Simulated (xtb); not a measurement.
C3H6SSi: energy and gradient calculation

System: C3H6SSi, SMILES [SiH3]C#CCS.
Method: GFN1-xTB (xtb 6.7.1).

The geometry comes from this level: GFN2-xTB.

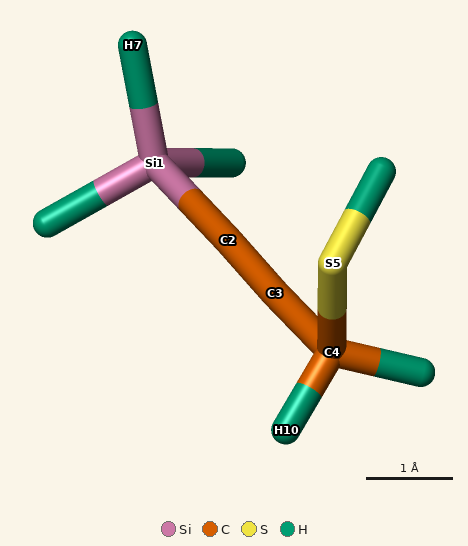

Fig. 1: The structure as given in the input (stick view, seen at a tilt; atoms are numbered from 1 in the order of the input). Bond lengths as drawn: C–C 1.21 to 1.44 Å, C–H 1.09 Å, C–S 1.85 Å, C–Si 1.85 Å, H–S 1.33 Å and H–Si 1.46 Å.

**Input (mol.coord)**
```
$coord
     -4.387698396985     -0.840795844630      1.576976451000  si
     -1.069244835836     -0.119600766428      0.772557834270  c
      1.106831488455      0.376320060458      0.314034687390  c
      3.674969291821      0.947036247356     -0.372465019164  c
      4.012606658508      1.370467180101     -3.819646723922  s
     -5.421170717281      1.312244718201      2.973786413279  h
     -5.765951248719     -1.250205009530     -0.787656746005  h
     -4.401417808650     -3.130558092578      3.132863558450  h
      4.962005063520     -0.556165295739      0.212083962967  h
      4.280796590115      2.741180024598      0.444104536548  h
      3.008273915053     -0.849904324550     -4.446657852073  h
$end
```

**File input.inp**
```
$chrg 0
$spin 0
$end
```

Hardware: 1 thread of Intel Xeon (Granite Rapids), 128 GiB of memory available, shared host.

Launched with:
```bash
xtb mol.coord --input input.inp --gfn 1 --grad --json > xtb.out
```

**Output**
```
* xtb version 6.7.1
   ID    Z sym.   atoms
    1   14 si     1
    2    6 c      2-4
    3   16 s      5
    4    1 h      6-11

           -------------------------------------------------
          |                Calculation Setup                |
           -------------------------------------------------

          program call               : xtb mol.coord --input input.inp --gfn 1 --grad --json
          coordinate file            : mol.coord
          omp threads                :                     1

           -------------------------------------------------
          |                 G F N 1 - x T B                 |
           -------------------------------------------------

      * Hamiltonian:
        H0-scaling (s, p, d)           1.850000    2.250000    2.000000
        zeta-weighting                 0.000000
      * Dispersion:
        s8                             2.400000
        a1                             0.630000
        a2                             5.000000
        s9                             0.000000
      * Repulsion:
        kExp                           1.500000
        rExp                           1.000000
      * Coulomb:
        alpha                          2.000000
        third order                    atomic
        anisotropic                    false
      * Halogen bond correction:
        rad-scale                      1.300000
        damping                        0.440000

          ...................................................
          :                      SETUP                      :
          :.................................................:
          :  # basis functions                  44          :
          :  # atomic orbitals                  42          :
          :  # shells                           24          :
          :  # electrons                        28          :
          :  # halogen bonds                     0          :
          :  max. iterations                   250          :
          :  Hamiltonian                  GFN1-xTB          :
          :  restarted?                      false          :
          :  GBSA solvation                  false          :
          :  PC potential                    false          :
          :  electronic temp.          300.0000000     K    :
          :  accuracy                    1.0000000          :
          :  -> integral cutoff          0.2500000E+02      :
          :  -> integral neglect         0.1000000E-07      :
          :  -> SCF convergence          0.1000000E-05 Eh   :
          :  -> wf. convergence          0.2000000E-04 e    :
          :  Broyden damping             0.4000000          :
          :  net charge                          0          :
          :  unpaired electrons                  0          :
          ...................................................

 iter      E             dE          RMSdq      gap      omega  full diag
   1    -15.2462757 -0.152463E+02  0.747E+00    4.01       0.0  T
   2    -15.2792305 -0.329548E-01  0.452E+00    4.00       1.0  T
   3    -15.2665688  0.126617E-01  0.194E+00    4.04       1.0  T
   4    -15.2877878 -0.212190E-01  0.245E-01    4.13       1.0  T
   5    -15.2880492 -0.261399E-03  0.397E-02    4.11       1.0  T
   6    -15.2880661 -0.168490E-04  0.920E-03    4.11       3.3  T
   7    -15.2880664 -0.326088E-06  0.378E-03    4.11       8.0  T
   8    -15.2880664 -0.268032E-07  0.606E-04    4.10      49.8  T
   9    -15.2880664 -0.539254E-09  0.184E-04    4.10     163.8  T
  10    -15.2880664 -0.603144E-10  0.585E-05    4.10     515.3  T

   *** convergence criteria satisfied after 10 iterations ***

         #    Occupation            Energy/Eh            Energy/eV
      -------------------------------------------------------------
         1        2.0000           -0.8652068             -23.5435
       ...           ...                  ...                  ...
         8        2.0000           -0.5094298             -13.8623
         9        2.0000           -0.4755867             -12.9414
        10        2.0000           -0.4741805             -12.9031
        11        2.0000           -0.4733775             -12.8813
        12        2.0000           -0.4510604             -12.2740
        13        2.0000           -0.4478120             -12.1856
        14        2.0000           -0.4093413             -11.1387 (HOMO)
        15                         -0.2585455              -7.0354 (LUMO)
        16                         -0.2475991              -6.7375
        17                         -0.1927148              -5.2440
        18                         -0.1851406              -5.0379
        19                         -0.1566534              -4.2628
       ...                                ...                  ...
        42                          1.3249487              36.0537
      -------------------------------------------------------------
                  HL-Gap            0.1507958 Eh            4.1034 eV
             Fermi-level           -0.3339434 Eh           -9.0871 eV

 SCC (total)                   0 d,  0 h,  0 min,  0.008 sec
 SCC setup                      ...        0 min,  0.000 sec (  1.025%)
 Dispersion                     ...        0 min,  0.000 sec (  0.328%)
 classical contributions        ...        0 min,  0.000 sec (  0.154%)
 integral evaluation            ...        0 min,  0.002 sec ( 24.756%)
 iterations                     ...        0 min,  0.002 sec ( 27.186%)
 molecular gradient             ...        0 min,  0.004 sec ( 45.335%)
 printout                       ...        0 min,  0.000 sec (  1.150%)

         :::::::::::::::::::::::::::::::::::::::::::::::::::::
         ::                     SUMMARY                     ::
         :::::::::::::::::::::::::::::::::::::::::::::::::::::
         :: total energy             -15.073299804469 Eh    ::
         :: gradient norm              0.044793065141 Eh/a0 ::
         :: HOMO-LUMO gap              4.103362338089 eV    ::
         ::.................................................::
         :: SCC energy               -15.288066418454 Eh    ::
         :: -> electrostatic           0.009077834716 Eh    ::
         :: repulsion energy           0.218750091734 Eh    ::
         :: dispersion energy         -0.003983477749 Eh    ::
         :: halogen bond corr.         0.000000000000 Eh    ::
         :: add. restraining           0.000000000000 Eh    ::
         :: total charge              -0.000000000000 e     ::
         :::::::::::::::::::::::::::::::::::::::::::::::::::::

           -------------------------------------------------
          |                Property Printout                |
           -------------------------------------------------

    * Orbital Energies and Occupations

         #    Occupation            Energy/Eh            Energy/eV
      -------------------------------------------------------------
         1        2.0000           -0.8652068             -23.5435
         2        2.0000           -0.6567332             -17.8706
         3        2.0000           -0.6385123             -17.3748
         4        2.0000           -0.6228725             -16.9492
         5        2.0000           -0.5665209             -15.4158
         6        2.0000           -0.5592123             -15.2169
         7        2.0000           -0.5255974             -14.3022
         8        2.0000           -0.5094298             -13.8623
         9        2.0000           -0.4755867             -12.9414
        10        2.0000           -0.4741805             -12.9031
        11        2.0000           -0.4733775             -12.8813
        12        2.0000           -0.4510604             -12.2740
        13        2.0000           -0.4478120             -12.1856
        14        2.0000           -0.4093413             -11.1387 (HOMO)
        15                         -0.2585455              -7.0354 (LUMO)
        16                         -0.2475991              -6.7375
        17                         -0.1927148              -5.2440
        18                         -0.1851406              -5.0379
        19                         -0.1566534              -4.2628
        20                         -0.1558223              -4.2401
        21                         -0.1362287              -3.7070
        22                         -0.1109249              -3.0184
        23                         -0.0889748              -2.4211
        24                         -0.0637802              -1.7355
        25                         -0.0588007              -1.6000
       ...                                ...                  ...
        42                          1.3249487              36.0537
      -------------------------------------------------------------
                  HL-Gap            0.1507958 Eh            4.1034 eV
             Fermi-level           -0.3339434 Eh           -9.0871 eV

  Mulliken/CM5 charges         n(s)   n(p)   n(d)
     1si    0.23912 -0.05219   1.296  1.924  0.541
     2c    -0.13891 -0.10389   1.159  2.980  0.000
     3c     0.01651  0.01082   1.128  2.855  0.000
     4c     0.02836 -0.05837   1.025  2.947  0.000
     5s    -0.17027 -0.25810   1.922  4.256 -0.007
     6h    -0.06714  0.01759   1.067  0.000  0.000
     7h    -0.06807  0.01659   1.068  0.000  0.000
     8h    -0.06886  0.01570   1.069  0.000  0.000
     9h     0.04283  0.09911   0.957  0.000  0.000
    10h     0.05353  0.11043   0.946  0.000  0.000
    11h     0.13289  0.20231   0.867  0.000  0.000

Wiberg/Mayer (AO) data.
largest (>0.10) Wiberg bond orders for each atom

 ---------------------------------------------------------------------------
     #   Z sym  total        # sym  WBO       # sym  WBO       # sym  WBO
 ---------------------------------------------------------------------------
     1  14 si   4.098 --     2 c    1.105     8 h    0.933     6 h    0.933
                             7 h    0.933     3 c    0.170
     2   6 c    3.939 --     3 c    2.672     1 si   1.105
     3   6 c    3.976 --     2 c    2.672     4 c    1.084     1 si   0.170
     4   6 c    3.989 --     3 c    1.084     9 h    0.963    10 h    0.960
                             5 s    0.948
     5  16 s    2.004 --    11 h    0.977     4 c    0.948
     6   1 h    0.990 --     1 si   0.933
     7   1 h    0.990 --     1 si   0.933
     8   1 h    0.990 --     1 si   0.933
     9   1 h    1.015 --     4 c    0.963
    10   1 h    1.009 --     4 c    0.960
    11   1 h    0.991 --     5 s    0.977
 ---------------------------------------------------------------------------

Topologies differ in total number of bonds
Writing topology from bond orders to xtbtopo.mol

 dipole moment from electron density (au)
     X       Y       Z
   0.4207  -0.2779   0.0865  total (Debye):    1.300

           -------------------------------------------------
          | TOTAL ENERGY              -15.073299804469 Eh   |
          | GRADIENT NORM               0.044793065141 Eh/α |
          | HOMO-LUMO GAP               4.103362338089 eV   |
           -------------------------------------------------

------------------------------------------------------------------------
------------------------------------------------------------------------
 total:
 *  cpu-time:     0 d,  0 h,  0 min,  0.012 sec
 * ratio c/w:     1.000 speedup
 SCF:
 *  cpu-time:     0 d,  0 h,  0 min,  0.008 sec
 * ratio c/w:     1.000 speedup
```

**Standard error**
```
normal termination of xtb
```

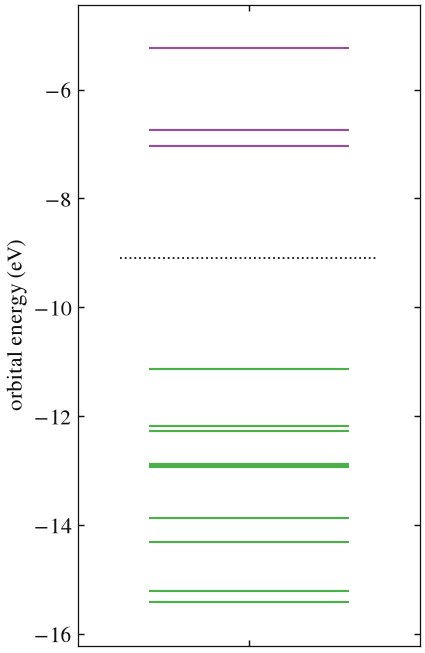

Fig. 2: Orbital energies near the frontier; the dotted line parts filled from empty levels, and levels within 0.02 eV of each other stand side by side. Highest filled −11.14 eV, lowest empty −7.04 eV, 4.10 eV apart.

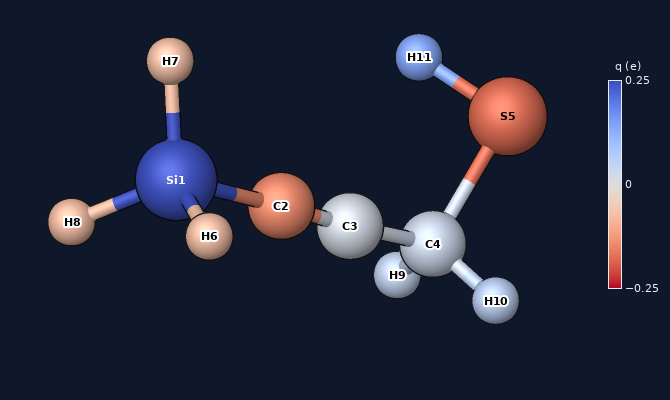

Fig. 3: Mulliken charges, as the colour of each atom (ball-and-stick view, seen at a tilt; atoms are numbered from 1 in the order of the input). By element: Si +0.24, C −0.14 to +0.03, S −0.17 and H −0.07 to +0.13 e.

**Summary**

- outcome: converged
- electrons treated: 28
- total energy: −15.073300 hartree
- dispersion energy: −0.003983 hartree
- basis functions: 44
- largest force: 1.732 eV/Å
- HOMO: −11.14 eV
- LUMO: −7.04 eV
- dipole moment: 1.30 D
- peak memory: 0.068 GiB
